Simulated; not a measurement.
O$_{2}$PS (SMILES O=PO[S]) (doublet)

```xyz
4

O     0.9224    1.2658    0.3256
O    -1.0768   -0.4081    0.4565
P     0.0771    0.5046    1.2760
S    -1.4315   -0.3623   -1.1780
```

Geometry: B3LYP-D3(BJ)/def2-SVP.

Theory: isolated molecule in a Gaussian basis; Kohn-Sham density functional theory, functional PBE0.

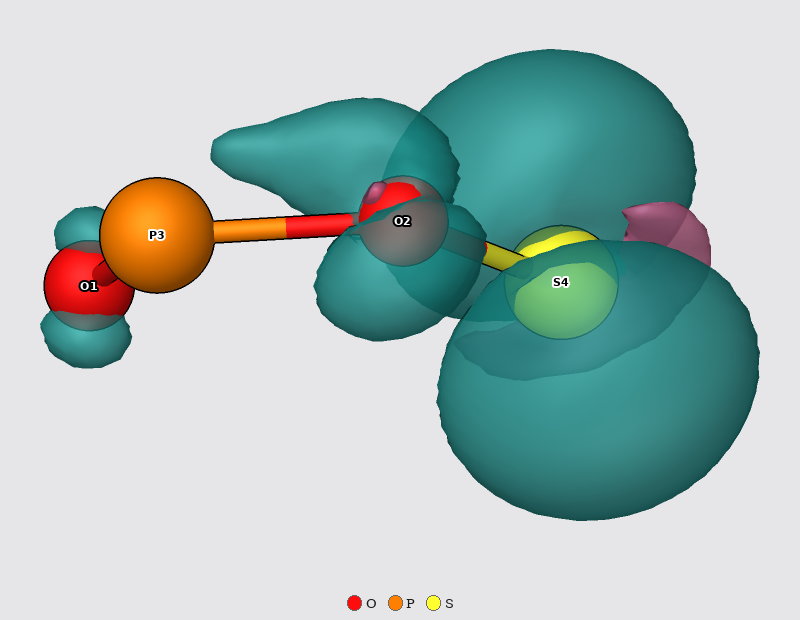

Figure 1. Isosurfaces of the spin density at +0.02 (teal) and −0.02 e/Å³ (pink), seen from one side.

### Which atoms carry the spin?

The unpaired spin (1 electron) lies mostly on S4 (about 0.9) and O2 (about 0.1), in electrons by Hirshfeld's partition.

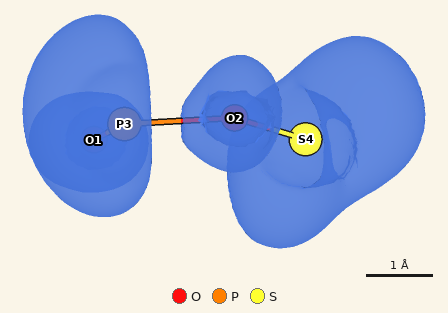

Figure 2. Isosurface of the electron localisation function at 0.75 (blue), seen from one side. Core shells and regions of very low density are left out.

### What do the ELF domains correspond to?

The surface consists of one region on O in which the atom's valence shell and bonds are merged, one ring or bowl of non-bonding electrons around S, one lobe on P, pointing away from the bonds (non-bonding electrons) and one region wrapped around O (its lone pairs, merged into a ring or cap).


P–O (1.48 Å): the ELF peaks at about 0.85 between the atoms (a short, strongly polar bond). S–O (1.67 Å): the ELF peaks at about 0.80 between the atoms, as expected for a polar covalent bond.

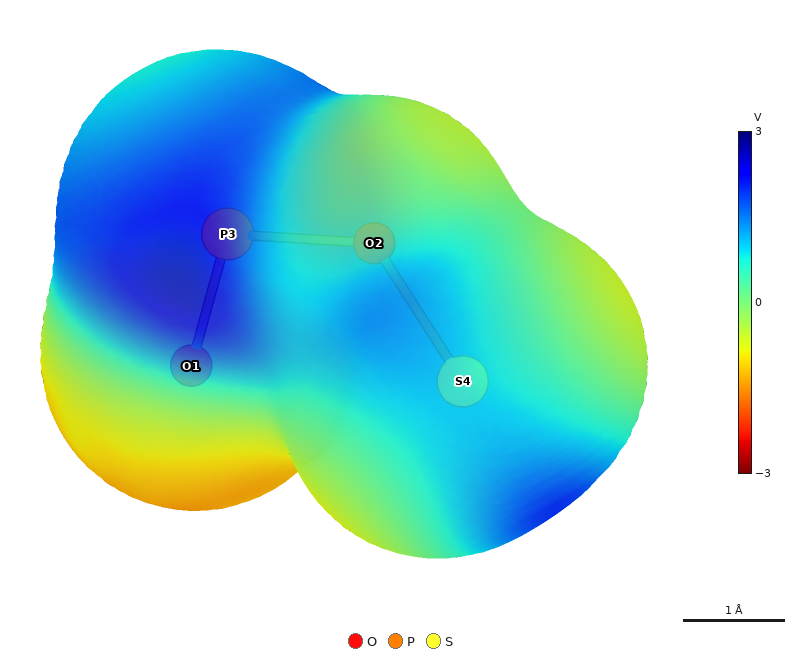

Figure 3. The molecular electrostatic potential painted on the density surface at 0.004 e/bohr³, seen at a tilt; red is negative and blue positive.

### Which sites attract a positive test charge, and which a negative one?

A positive charge is drawn to the negative regions and a negative charge to the positive ones. The most negative region (about −1.5 V) lies over O1, the most positive (about +2.5 V) over P3. O1 is a likely acceptor of a hydrogen bond.

### What dipole moment does the calculation give?

Its dipole moment is 1.55 D.

Cost: the run behind this (4 atoms in its input) took 18 s of wall time on one thread of Intel Xeon 6975P-C (Granite Rapids). Command: `dft run input.yaml --threads 1 --pin off --max-ram 2610MiB --events-out events.jsonl --progress --plain --runs-dir runs`. The host was shared, so the time is rough. The program was a development build.
